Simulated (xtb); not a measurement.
# CH3Br2NSi (SMILES C=N[SiH](Br)Br): GFN2-xTB

Wanted: a geometry optimisation of CH3Br2NSi. 

Program for the calculation: xtb 6.7.1.

6 further runs of the same task are left out: 6 set aside as unsound or not needed.

### Step 1. The structure to begin with

CH3Br2NSi: 8 atoms, total charge 0, spin state singlet. SMILES: `C=N[SiH](Br)Br`. All atoms were displaced at random from a relaxed shape. The run starts from this shape.

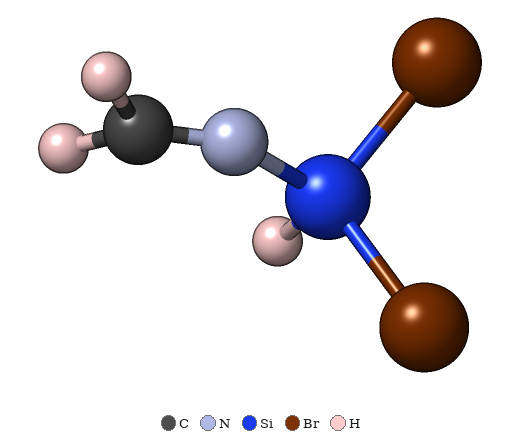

The structure, seen from a chosen angle (carbon dark grey, nitrogen light blue, silicon blue, bromine brown, hydrogen pink).

### Step 2. A geometry optimisation at GFN2-xTB

The input, input.xyz:

```xyz
8

C      0.30814000     1.12566000     1.13026000
N     -0.21117000     0.59584000     0.22184000
Si    -0.15095000    -0.81987000    -0.80565000
Br    -2.07398000    -1.70325000    -0.70244000
Br     0.20548000    -0.12089000    -2.81655000
H     -0.13553000     2.17784000     1.62125000
H      1.13007000     0.68010000     1.79781000
H      0.83189000    -1.85605000    -0.44610000
```

Started as:

```console
$ xtb input.xyz --opt vtight --gfn 2 > run.log 2> xtb.err
```

The program printed:

```text
* xtb version 6.7.1
[...]
          :  # basis functions                  41          :
[...]
          :  # electrons                        30          :
[...]
          :  Hamiltonian                  GFN2-xTB          :
[...]
          :  net charge                          0          :
          :  unpaired electrons                  0          :
[...]
   *** convergence criteria satisfied after 17 iterations ***
[...]
   *** GEOMETRY OPTIMIZATION CONVERGED AFTER 13 ITERATIONS ***
[...]
   *** convergence criteria satisfied after 3 iterations ***
[...]
         ::                     SUMMARY                     ::
         :::::::::::::::::::::::::::::::::::::::::::::::::::::
         :: total energy             -16.562969976303 Eh    ::
         :: gradient norm              0.000077979791 Eh/a0 ::
         :: HOMO-LUMO gap              2.810003232888 eV    ::
         ::.................................................::
         :: SCC energy               -16.691764158255 Eh    ::
         :: -> isotropic ES            0.033665441121 Eh    ::
         :: -> anisotropic ES          0.000251707985 Eh    ::
         :: -> anisotropic XC         -0.010511353824 Eh    ::
         :: -> dispersion             -0.007025804435 Eh    ::
         :: repulsion energy           0.128794181952 Eh    ::
         :: add. restraining           0.000000000000 Eh    ::
         :: total charge               0.000000000000 e     ::
         :::::::::::::::::::::::::::::::::::::::::::::::::::::
[...]
        15        2.0000           -0.4199521             -11.4275 (HOMO)
        16                         -0.3166864              -8.6175 (LUMO)
[...]
     #   Z          covCN         q      C6AA      α(0)
     1   6 C        2.804     0.066    26.505     8.434
     2   7 N        1.738    -0.260    27.533     7.765
     3  14 Si       3.444     0.551   102.063    19.707
     4  35 Br       0.855    -0.201   190.442    22.250
     5  35 Br       0.855    -0.201   190.438    22.250
     6   1 H        0.925     0.072     2.065     2.247
     7   1 H        0.924     0.033     2.548     2.496
     8   1 H        0.922    -0.060     4.347     3.261
[...]
     #   Z sym  total        # sym  WBO       # sym  WBO       # sym  WBO
 ---------------------------------------------------------------------------
     1   6 C    3.942 --     2 N    1.979     7 H    0.958     6 H    0.956
     2   7 N    3.274 --     1 C    1.979     3 Si   1.140
     3  14 Si   4.164 --     2 N    1.140     5 Br   1.067     4 Br   1.067
                             8 H    0.850
     4  35 Br   1.221 --     3 Si   1.067
     5  35 Br   1.221 --     3 Si   1.067
     6   1 H    0.995 --     1 C    0.956
     7   1 H    0.999 --     1 C    0.958
     8   1 H    0.996 --     3 Si   0.850
 ---------------------------------------------------------------------------
[...]
molecular dipole:
                 x           y           z       tot (Debye)
 q only:        0.721       0.205       0.957
   full:        1.638       0.364       2.096       6.824
molecular quadrupole (traceless):
[...]
          | TOTAL ENERGY              -16.562969976303 Eh   |
          | GRADIENT NORM               0.000077979791 Eh/α |
          | HOMO-LUMO GAP               2.810003232888 eV   |
           -------------------------------------------------
[...]
```

Standard error:

```text
normal termination of xtb
```

It also wrote xtbopt.xyz:

```text
8
 energy: -16.562969976303 gnorm: 0.000077979791 xtb: 6.7.1
C            0.27804127000062        1.12712227835071        1.18039568546142
N           -0.26296552625592        0.61540311403035        0.18124587701376
Si          -0.11217934928393       -0.80901808899260       -0.74209914029608
Br          -2.12864294563229       -1.70877075398980       -0.63874710333416
Br           0.25275981708140       -0.06255421363958       -2.79036352838267
H           -0.07445596543081        2.09288190505979        1.52945815780739
H            1.09487591894370        0.67267396682411        1.74474682866670
H            0.85651678057723       -1.84835820764299       -0.46421677693638
```

Wall time 0.14 s (1 thread of Intel Xeon at 2.70GHz, shared host).

Step by step:

| step | energy from the first frame kept (eV) |
| --- | --- |
| 0 | 0.0000 |
| 1 | -0.5394 |
| 2 | -0.5530 |
| 3 | -0.6520 |
| 4 | -0.6547 |
| 5 | -0.6562 |
| 6 | -0.6568 |
| 7 | -0.6572 |
| 8 | -0.6573 |
| 9 | -0.6574 |
| 10 | -0.6575 |
| 11 | -0.6575 |
| 12 | -0.6575 |

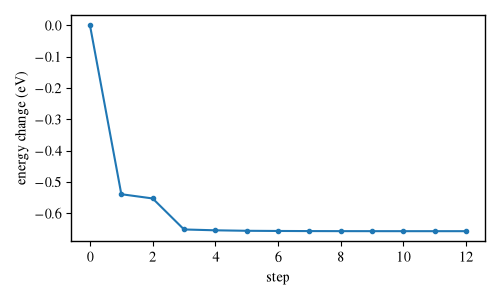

Energy along the run.

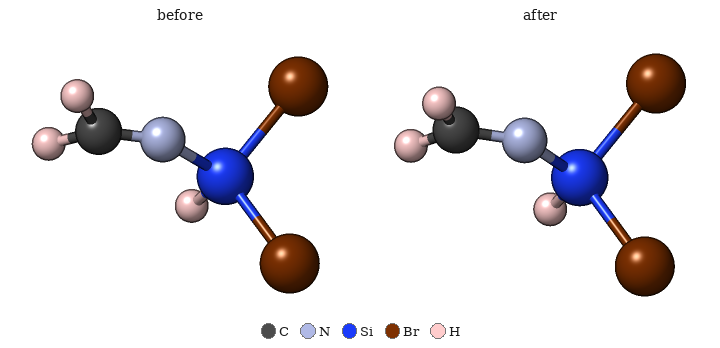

Before and after, at one scale.

After the run. Bond lengths: C1–N2 1.246 Å, N2–Si3 1.704 Å, Si3–Br4 2.211 Å, Si3–Br5 2.210 Å, C1–H6 1.086 Å, C1–H7 1.092 Å, Si3–H8 1.448 Å. Angles: C1–N2–Si3 137.7°, N2–Si3–Br4 103.5°, N2–Si3–Br5 103.6°, Br4–Si3–Br5 109.4°, N2–C1–H6 118.8°, N2–C1–H7 124.6°, N2–Si3–H8 123.7°, Br4–Si3–H8 108.0°, Br5–Si3–H8 108.0°, H6–C1–H7 116.5°.

### Step 3. Summary of results

Level: GFN2-xTB.

| quantity | value |
| --- | --- |
| total energy at the end | -16.56297 Eh |
| dipole moment | 6.82 D |
| HOMO energy | -11.43 eV |
| LUMO energy | -8.62 eV |
| HOMO–LUMO gap | 2.81 eV |
| dispersion energy | -18.45 kJ/mol |
| mean polarisability (D4 model) | 88.4 bohr³ |

At the final geometry: Bond lengths: C1–N2 1.246 Å, N2–Si3 1.704 Å, Si3–Br4 2.211 Å, Si3–Br5 2.210 Å, C1–H6 1.086 Å, C1–H7 1.092 Å, Si3–H8 1.448 Å. Angles: C1–N2–Si3 137.7°, N2–Si3–Br4 103.5°, N2–Si3–Br5 103.6°, Br4–Si3–Br5 109.4°, N2–C1–H6 118.8°, N2–C1–H7 124.6°, N2–Si3–H8 123.7°, Br4–Si3–H8 108.0°, Br5–Si3–H8 108.0°, H6–C1–H7 116.5°. The optimisation took 13 steps and changed the energy by -0.657 eV. Mulliken charges run from -0.26 on N2 to +0.55 on Si3.
